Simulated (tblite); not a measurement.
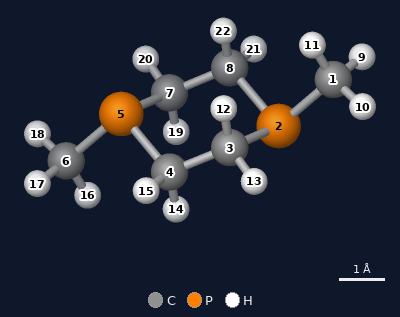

This is the input geometry for a relaxation of C6H14P2. A ball-and-stick model, seen from a free direction.

The calculation used GFN2-xTB geometry optimisation, gas phase in tblite 0.8.0.

```xyz
22

C    -3.1806   -0.4002   -0.2061
P    -1.5555   -0.4717    0.6053
C    -0.5667   -1.3761   -0.6907
C     0.9334   -1.2409   -0.4788
P     1.5485    0.4742   -0.8021
C     3.1832    0.3962    0.0081
C     0.5756    1.3752    0.4958
C    -0.9289    1.2527    0.2800
H    -3.8597    0.2496    0.3596
H    -3.6432   -1.3946   -0.2464
H    -3.1205   -0.0116   -1.2274
H    -0.8553   -1.0061   -1.6870
H    -0.8660   -2.4282   -0.6398
H     1.2047   -1.5508    0.5469
H     1.4535   -1.9160   -1.1539
H     3.1138    0.0105    1.0436
H     3.8648   -0.2499   -0.5497
H     3.6368    1.3875    0.0563
H     0.8500    1.0057    1.5002
H     0.8651    2.4308    0.4615
H    -1.4610    1.9307    0.9657
H    -1.2024    1.5523   -0.7427
```

What does the optimiser find from here?

The largest moves after the best rigid fit, 0.072 Å, are those of H12 and H14. Largest moves by element: H 0.072 Å, P 0.052 Å, C 0.023 Å. Some distances before and after: C1–P2 1.818 → 1.848 Å, P5–C6 1.826 → 1.848 Å, C6–H16 1.107 → 1.089 Å, C4–P5 1.851 → 1.862 Å. Bond angles that change, for instance: C1–P2–C3 100.5° → 98.4°, P5–C6–H17 110.9° → 108.9°, C4–P5–C6 100.4° → 98.4°. Over 34 geometry steps the energy falls by 1.82 kcal/mol. Cost: 0.31 s on 1 thread of Arm Neoverse V1 (shared host).

The structure at the end:

```xyz
22

C    -3.1643   -0.3935   -0.2024
P    -1.5243   -0.4822    0.6455
C    -0.5727   -1.3557   -0.6951
C     0.9281   -1.2379   -0.4570
P     1.5237    0.4847   -0.8363
C     3.1634    0.3952    0.0121
C     0.5717    1.3576    0.5044
C    -0.9288    1.2401    0.2651
H    -3.8249    0.2524    0.3732
H    -3.5998   -1.3907   -0.2332
H    -3.0687   -0.0065   -1.2160
H    -0.8389   -0.9376   -1.6716
H    -0.8755   -2.4081   -0.6784
H     1.1723   -1.4957    0.5789
H     1.4690   -1.9236   -1.1177
H     3.0672    0.0078    1.0256
H     3.8233   -0.2513   -0.5636
H     3.5994    1.3922    0.0430
H     0.8372    0.9393    1.4810
H     0.8746    2.4099    0.4881
H    -1.4706    1.9264    0.9244
H    -1.1718    1.4964   -0.7716
```

The end point in the same view:

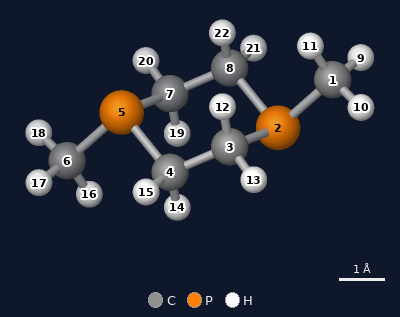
